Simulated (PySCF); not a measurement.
C3H4N2: spin–spin coupling calculation

C3H4N2, computed with PBE0/cc-pVTZ indirect spin-spin coupling, non-relativistic, IEF-PCM tetrahydrofuran (PySCF 2.14.0).

The geometry comes from this level: GFN2-xTB. It belongs to a series of runs on one base structure; here: solvent tetrahydrofuran; PBE0/cc-pVTZ. Figures and captions count atoms from 1; the log counts them from 0 in places.

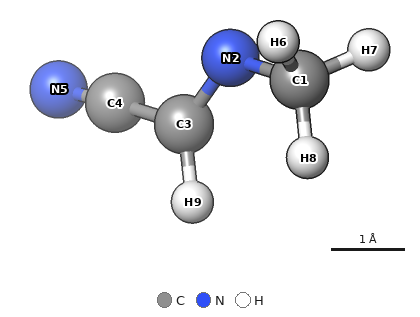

The structure as given in the input (ball-and-stick view, seen at a tilt; atoms are numbered from 1 in the order of the input).

The input:
```
{"job": {"kind": "j", "xc": "PBE0", "basis": "cc-pVTZ", "solvent": "tetrahydrofuran"}, "charge": 0, "multiplicity": 1}
C     -1.402215     0.335243    -0.256755
N     -0.101101     0.510704     0.281278
C      0.809475    -0.328699     0.055512
C      2.110336    -0.160874     0.592838
N      3.176062    -0.072950     1.003305
H     -1.637129     1.216753    -0.855548
H     -2.106144     0.314617     0.576896
H     -1.520063    -0.571480    -0.866310
H      0.684341    -1.237320    -0.556395
```

The first line tells a small driver script what to run in PySCF; the rest is the geometry in Å.

Hardware: 1 CPU thread, shared host.

Run as:
```bash
OMP_NUM_THREADS=1 python <driver script> task.json out
```

Log:
```
coarse grid: 7864 points
cycle   1  E = -225.9595273124  dE =  6.597e-01  |g| = 4.044e-01  |ddm| = 6.161e+00
cycle   2  E = -225.8626641491  dE =  9.686e-02  |g| = 7.937e-01  |ddm| = 1.596e+00
cycle   3  E = -225.9972401302  dE = -1.346e-01  |g| = 7.020e-02  |ddm| = 1.011e+00
cycle   4  E = -225.9980038336  dE = -7.637e-04  |g| = 4.115e-02  |ddm| = 1.612e-01
cycle   5  E = -225.9983204255  dE = -3.166e-04  |g| = 1.722e-02  |ddm| = 7.035e-02
cycle   6  E = -225.9983822831  dE = -6.186e-05  |g| = 2.543e-03  |ddm| = 2.436e-02
cycle   7  E = -225.9983835262  dE = -1.243e-06  |g| = 8.687e-04  |ddm| = 4.818e-03
final grid: 77096 points
cycle   8  E = -225.9935528621  dE = -4.386e-05  |g| = 5.696e-03  |ddm| = 8.449e-02
cycle   9  E = -225.9935518506  dE =  1.012e-06  |g| = 5.993e-03  |ddm| = 2.081e-02
cycle  10  E = -225.9935596318  dE = -7.781e-06  |g| = 1.619e-03  |ddm| = 1.044e-02
cycle  11  E = -225.9935602006  dE = -5.688e-07  |g| = 2.760e-04  |ddm| = 2.140e-03
cycle  12  E = -225.9935602122  dE = -1.162e-08  |g| = 1.407e-04  |ddm| = 5.358e-04
cycle  13  E = -225.9935602157  dE = -3.485e-09  |g| = 6.010e-05  |ddm| = 2.518e-04
cycle  14  E = -225.9935602164  dE = -7.444e-10  |g| = 8.696e-06  |ddm| = 8.478e-05
```

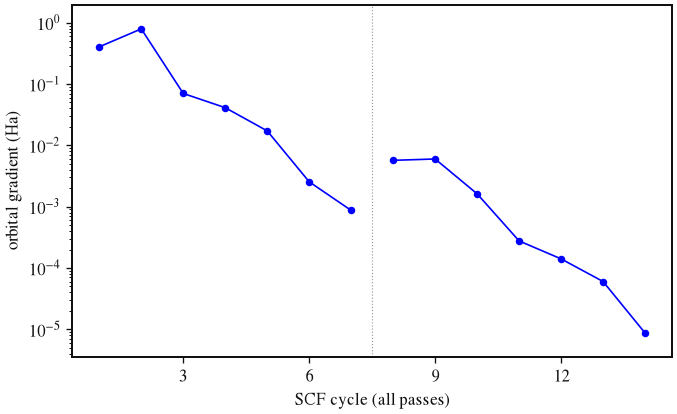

Convergence of the self-consistent field: orbital gradient against the SCF cycle. The dotted line marks the change from a coarse to the final integration grid. The first 7 cycles use a coarse grid, the final grid takes over at cycle 8, and the field converges after 14 cycles in all.

```
converged SCF energy = -225.9935602164

Indirect spin-spin couplings (Hz)
  i      j    bonds     total        FC       PSO       DSO        SD
  0 C    1 N    1      4.644     3.470     1.514    -0.073    -0.267
  0 C    2 C    2      0.197     0.608    -0.455    -0.079     0.123
  0 C    3 C    3     11.545    11.364     0.166    -0.079     0.094
  0 C    4 N    4     -0.308    -0.100    -0.191     0.036    -0.053
  0 C    5 H    1    120.815   119.165     0.891     0.640     0.119
  0 C    6 H    1    120.733   119.082     0.893     0.640     0.118
  0 C    7 H    1    114.959   113.362     0.848     0.671     0.078
  0 C    8 H    3     10.853    11.137    -0.152    -0.071    -0.061
  1 N    2 C    1    -17.284   -22.594     7.829    -0.070    -2.450
  1 N    3 C    2     -7.235    -7.608    -0.019     0.005     0.388
  1 N    4 N    3      1.280     0.362    -0.001    -0.017     0.936
  1 N    5 H    2      0.313     0.106     0.202     0.074    -0.069
  1 N    6 H    2      0.338     0.135     0.198     0.073    -0.068
  1 N    7 H    2      1.486     1.099     0.249     0.149    -0.011
  1 N    8 H    2      1.764     0.593     1.180     0.259    -0.267
  2 C    3 C    1     95.593    96.528    -2.030     0.267     0.828
  2 C    4 N    2      2.632     1.897    -0.007     0.069     0.673
  2 C    5 H    3      7.486     7.770     0.256    -0.494    -0.046
  2 C    6 H    3      7.453     7.733     0.255    -0.492    -0.043
  2 C    7 H    3     10.574    11.091    -0.455     0.030    -0.093
  2 C    8 H    1    152.774   151.611    -0.017     0.945     0.234
  3 C    4 N    1    -50.658   -44.326    -0.167     0.001    -6.167
  3 C    5 H    4     -3.627    -3.638     0.234    -0.256     0.034
  3 C    6 H    4     -3.658    -3.669     0.233    -0.255     0.033
  3 C    7 H    4     -0.744    -0.833     0.238    -0.224     0.075
  3 C    8 H    2     13.594    13.734    -0.063    -0.145     0.068
  4 N    5 H    5     -0.154    -0.164    -0.149     0.114     0.044
  4 N    6 H    5     -0.156    -0.165    -0.148     0.113     0.043
  4 N    8 H    3     -0.983    -0.723    -0.530     0.213     0.058
  5 H    6 H    2    -21.552   -21.862     2.507    -2.686     0.489
  5 H    7 H    2     -9.188    -9.374     2.569    -2.784     0.401
  5 H    8 H    4     -4.166    -3.900     1.210    -1.445    -0.031
  6 H    7 H    2     -9.253    -9.439     2.568    -2.782     0.401
  6 H    8 H    4     -4.193    -3.928     1.206    -1.440    -0.030
  7 H    8 H    4      0.774     0.431    -1.380     1.611     0.112
```

Results in brief:

```tsv
quantity	value
outcome	converged
total energy	−225.993560 hartree
HOMO	−8.09 eV
LUMO	−1.86 eV
dipole moment	5.56 D
wall time	25 s
peak memory	0.78 GiB
```

Settings chosen away from the usual ones: solvent tetrahydrofuran; PBE0/cc-pVTZ.

Hardware: one thread of Arm Neoverse V1. The machine was shared with other jobs.
